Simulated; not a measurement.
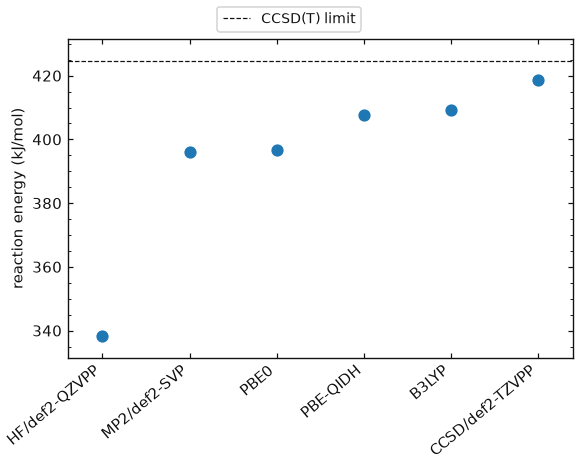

Electronic reaction energy of SiH₃OF (O[SiH2]F) → H ([H]) [doublet] + SiH₂OF (O[SiH]F) [doublet] (SMILES in brackets) at several levels (functionals in def2-TZVPP unless a basis is named), isolated molecules at PBE0-D4 triple-zeta geometries, minima by their frequencies, no zero-point or thermal terms. The line is frozen-core CCSD(T) at the basis limit (MP2 extrapolated from triple and quadruple zeta, plus CCSD(T) less MP2 in a smaller set). PBE-QIDH holds a correlation term that converges slowly with the basis, so part of the distance to the limit is basis error. No dispersion term is added to PBE-QIDH. The distance of MP2/def2-SVP and CCSD/def2-TZVPP to the limit includes basis error. The limit lies 6.4 kJ/mol from CCSD(T)/def2-TZVPP, so the line itself is uncertain by a part of that.

Which level comes closest to the line (CCSD(T) limit), and which misses most?

Answer. Closest CCSD/def2-TZVPP (418.7 kJ/mol), against 424.7 kJ/mol; farthest HF/def2-QZVPP (338.4 kJ/mol).

What range do the values span, the line included?

Answer. From 338.4 kJ/mol (HF/def2-QZVPP) to 424.7 kJ/mol (CCSD(T) limit).
